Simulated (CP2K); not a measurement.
**SiH3 (silyl radical): UBLYP-D3(BJ)/DZVP-MOLOPT-SR-GTH (core potential)**

Aim: the energy change on altering one bond length of SiH3 (silyl radical) at UBLYP-D3(BJ)/DZVP-MOLOPT-SR-GTH (core potential), from 2 runs. 

The calculation is run with CP2K 2026.2.

1 further run of the same task is left out (set aside as unsound or not needed).

**1. Starting point**

SiH3 has 4 atoms, charge 0, and is taken as a doublet. SMILES: `[SiH3]`. The shape is that of a PBE0-D4/def2-TZVP optimisation.

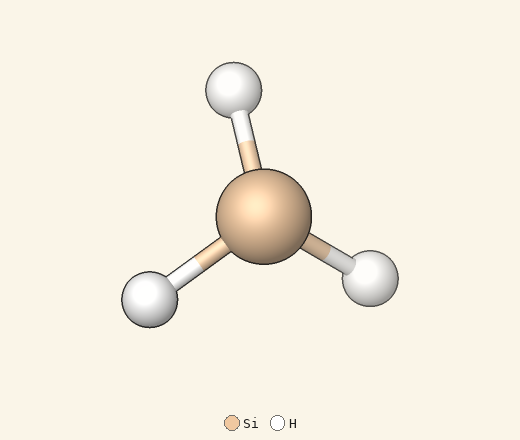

The structure, seen from a chosen angle (silicon light orange, hydrogen white).

**2. A single-point energy at UBLYP-D3(BJ)/DZVP-MOLOPT-SR-GTH (core potential)**

job.inp reads:

```
&GLOBAL
  PROJECT_NAME job
  RUN_TYPE ENERGY
  PRINT_LEVEL MEDIUM
&END GLOBAL

&FORCE_EVAL
  METHOD QUICKSTEP
  &DFT
    BASIS_SET_FILE_NAME BASIS_MOLOPT
    POTENTIAL_FILE_NAME GTH_POTENTIALS
    CHARGE 0
    MULTIPLICITY 2
    LSD T
    &QS
      METHOD GPW
      EPS_DEFAULT 1.0E-10
    &END QS
    &MGRID
      CUTOFF 400
      REL_CUTOFF 50
      NGRIDS 4
    &END MGRID
    &POISSON
      PERIODIC NONE
      POISSON_SOLVER MULTIPOLE
    &END POISSON
    &SCF
      SCF_GUESS ATOMIC
      EPS_SCF 1.0E-06
      MAX_SCF 50
      &OT ON
        MINIMIZER DIIS
        PRECONDITIONER FULL_SINGLE_INVERSE
      &END OT
      &OUTER_SCF
        EPS_SCF 1.0E-06
        MAX_SCF 5
      &END OUTER_SCF
    &END SCF
    &XC
      &XC_FUNCTIONAL BLYP
      &END XC_FUNCTIONAL
      &VDW_POTENTIAL
        POTENTIAL_TYPE PAIR_POTENTIAL
        &PAIR_POTENTIAL
          TYPE DFTD3(BJ)
          PARAMETER_FILE_NAME dftd3.dat
          REFERENCE_FUNCTIONAL BLYP
          R_CUTOFF 15
        &END PAIR_POTENTIAL
      &END VDW_POTENTIAL
    &END XC
    &PRINT
      &MOMENTS
        PERIODIC F
        REFERENCE COM
        MAX_MOMENT 1
      &END MOMENTS
      &MO_CUBES
        NLUMO 1
        NHOMO -1
        WRITE_CUBE F
      &END MO_CUBES
      &HIRSHFELD OFF
      &END HIRSHFELD
    &END PRINT
  &END DFT
  &SUBSYS
    &CELL
      ABC [angstrom] 8.2 9.2 9.1
      PERIODIC NONE
    &END CELL
    &COORD
      Si     0.293780    -0.026900    -0.164030
      H      0.559150     0.665300     1.123900
      H     -0.224040    -1.401650     0.060130
      H     -0.628890     0.763250    -1.019990
    &END COORD
    &TOPOLOGY
      &CENTER_COORDINATES
      &END CENTER_COORDINATES
    &END TOPOLOGY
    &KIND Si
      BASIS_SET DZVP-MOLOPT-SR-GTH-q4
      POTENTIAL GTH-BLYP-q4
    &END KIND
    &KIND H
      BASIS_SET DZVP-MOLOPT-SR-GTH-q1
      POTENTIAL GTH-BLYP-q1
    &END KIND
  &END SUBSYS
&END FORCE_EVAL
```

Started as:

```
$ OMP_NUM_THREADS=1 cp2k.psmp -i job.inp > job.out 2>&1
```

Log, shortened:

```text
CP2K| version string:                                       CP2K version 2026.2
[...]
 GLOBAL| Method name                                                        CP2K
[...]
 GLOBAL| Run type                                                         ENERGY
[...]
 DFT| Spin unrestricted (spin-polarized) Kohn-Sham calculation               UKS
 DFT| Multiplicity                                                             2
[...]
 DFT| Charge                                                                   0
[...]
 FUNCTIONAL| BECKE88:
 FUNCTIONAL| LYP:
[...]
 QS| Method:                                                                 GPW
[...]
 QS| Density cutoff [a.u.]:                                                200.0
[...]
 QS| Relative density cutoff [a.u.]:                                        25.0
[...]
                             - Atoms:                                          4
[...]
                             - Spherical basis functions:                     28
[...]
 Number of electrons:                                                          4
[...]
     1 OT DIIS     0.80E-01    1.2     0.10657498        -4.8348690218 -4.83E+00
[...]
    34 OT DIIS     0.80E-01    1.3     0.00000082        -5.6032491650 -6.71E-11
  *** SCF run converged in    34 steps ***
[...]
  Overlap energy of the core charge distribution:               0.00000002665792
  Self energy of the core charge distribution:                -14.48941430474920
  Core Hamiltonian energy:                                      3.62785334090574
  Hartree energy:                                               7.44582984048703
  Exchange-correlation energy:                                 -2.18441423011781
  Dispersion energy:                                           -0.00310383820196
  Total energy:                                                -5.60324916501828
[...]
                     Mulliken Population Analysis
 #  Atom  Element  Kind  Atomic population (alpha,beta) Net charge  Spin moment
       1     Si       1         2.524543     1.584738    -0.109281     0.939805
       2     H        2         0.491909     0.471829     0.036261     0.020080
       3     H        2         0.491801     0.471738     0.036461     0.020063
       4     H        2         0.491747     0.471695     0.036559     0.020052
 # Total charge and spin        4.000000     3.000000    -0.000000     1.000000
[...]
  Dipole moment [Debye]
    X=  0.9992283E-01 Y= -0.1043637E-01 Z= -0.6167087E-01  Total=      0.1178846
[...]
 HOMO - LUMO gap [eV] :    5.253036
 ENERGY| Total FORCE_EVAL ( QS ) energy [hartree]             -5.603249165018280
[...]
```

It took 47 s on 1 thread of Arm Neoverse V1, shared host; peak memory 0.82 GiB.

**3. The distorted shape**

gas.inp reads:

```
&GLOBAL
  PROJECT_NAME gas
  RUN_TYPE ENERGY
  PRINT_LEVEL MEDIUM
&END

&FORCE_EVAL
  METHOD QUICKSTEP
  &DFT
    BASIS_SET_FILE_NAME BASIS_MOLOPT
    POTENTIAL_FILE_NAME GTH_POTENTIALS
    MULTIPLICITY 2
    SPIN_POLARIZED T
    # Quickstep
    &QS
      METHOD GPW
      EPS_DEFAULT 1.0E-10
    &END
    &MGRID
      CUTOFF 400
      REL_CUTOFF 50
      NGRIDS 4
    &END
    &POISSON
      PERIODIC NONE
      POISSON_SOLVER MULTIPOLE
    &END
    &SCF
      SCF_GUESS ATOMIC
      EPS_SCF 1.0E-06
      MAX_SCF 30
      &OT
        MINIMIZER DIIS
        PRECONDITIONER FULL_ALL
      &END
      &OUTER_SCF
        EPS_SCF 1.0E-06
        MAX_SCF 10
      &END
    &END
    &XC
      &XC_FUNCTIONAL BLYP
      &END
      &VDW_POTENTIAL
        POTENTIAL_TYPE PAIR_POTENTIAL
        &PAIR_POTENTIAL
          TYPE DFTD3(BJ)
          PARAMETER_FILE_NAME dftd3.dat
          REFERENCE_FUNCTIONAL BLYP
          R_CUTOFF 15
        &END
      &END
    &END
    # extra output
    &PRINT
      &MOMENTS
        PERIODIC F
        REFERENCE COM
        MAX_MOMENT 1
      &END
      &MO_CUBES
        NLUMO 1
        NHOMO -1
        WRITE_CUBE F
      &END
      &HIRSHFELD OFF
      &END
    &END
  &END
  # structure
  &SUBSYS
    &CELL
      ABC 8.2 9.6 9.1
      PERIODIC NONE
    &END
    &COORD
      Si     0.449142     0.385566    -0.231285
      H      0.714512     1.077766     1.056645
      H     -0.224040    -1.401650     0.060130
      H     -0.473528     1.175716    -1.087245
    &END
    &TOPOLOGY
      &CENTER_COORDINATES
      &END
    &END
    &KIND Si
      BASIS_SET DZVP-MOLOPT-SR-GTH-q4
      POTENTIAL GTH-BLYP-q4
    &END
    &KIND H
      BASIS_SET DZVP-MOLOPT-SR-GTH-q1
      POTENTIAL GTH-BLYP-q1
    &END
  &END
&END
```

Started as:

```
$ OMP_NUM_THREADS=1 cp2k.psmp -i gas.inp > gas.out 2>&1
```

Log, shortened:

```text
CP2K| version string:                                       CP2K version 2026.2
[...]
 GLOBAL| Method name                                                        CP2K
[...]
 GLOBAL| Run type                                                         ENERGY
[...]
 DFT| Spin unrestricted (spin-polarized) Kohn-Sham calculation               UKS
 DFT| Multiplicity                                                             2
[...]
 DFT| Charge                                                                   0
[...]
 FUNCTIONAL| BECKE88:
 FUNCTIONAL| LYP:
[...]
 QS| Method:                                                                 GPW
[...]
 QS| Density cutoff [a.u.]:                                                200.0
[...]
 QS| Relative density cutoff [a.u.]:                                        25.0
[...]
                             - Atoms:                                          4
[...]
                             - Spherical basis functions:                     28
[...]
 Number of electrons:                                                          4
[...]
     1 OT DIIS     0.15E+00    1.2     0.13245875        -4.8376171569 -4.84E+00
[...]
    29 OT DIIS     0.15E+00    1.3     0.00000094        -5.5644721793 -8.33E-11
  *** SCF run converged in    29 steps ***
[...]
  Overlap energy of the core charge distribution:               0.00000001777188
  Self energy of the core charge distribution:                -14.48941430474920
  Core Hamiltonian energy:                                      3.50399380628888
  Hartree energy:                                               7.54379081310814
  Exchange-correlation energy:                                 -2.11921920320148
  Dispersion energy:                                           -0.00362330854963
  Total energy:                                                -5.56447217933140
[...]
  Dipole moment [Debye]
    X=  0.2837974E-01 Y=  0.5454801E-01 Z= -0.1884008E-01  Total=      0.0643105
[...]
 HOMO - LUMO gap [eV] :    3.999150
 ENERGY| Total FORCE_EVAL ( QS ) energy [hartree]             -5.564472179331396
[...]
```

It took 40 s on 1 thread of Arm Neoverse V1, shared host; peak memory 0.82 GiB.

**4. Summary of results**

Level: UBLYP-D3(BJ)/DZVP-MOLOPT-SR-GTH (core potential).

| quantity | value |
| --- | --- |
| first shape: total energy | -5.60325 Eh |
| first shape: dipole moment | 0.12 D |
| first shape: HOMO energy (highest over α and β) | -4.98 eV |
| first shape: LUMO energy (lowest over α and β) | -3.09 eV |
| first shape: dispersion energy | -8.15 kJ/mol |
| first shape: ⟨S²⟩ | 0.752 |
| distorted shape: total energy | -5.56447 Eh |
| distorted shape: dipole moment | 0.06 D |
| distorted shape: HOMO energy (highest over α and β) | -5.03 eV |
| distorted shape: LUMO energy (lowest over α and β) | -3.24 eV |
| distorted shape: dispersion energy | -9.51 kJ/mol |
| distorted shape: ⟨S²⟩ | 0.752 |
| energy change with the Si1–H3 bond stretched from 1.486 to 1.932 Å | 1.055 eV |

What this shows: With the Si1–H3 bond stretched from 1.486 to 1.932 Å the energy rises by 1.06 eV (102 kJ/mol). The first shape isn't relaxed at this level, so the change isn't measured from a minimum.
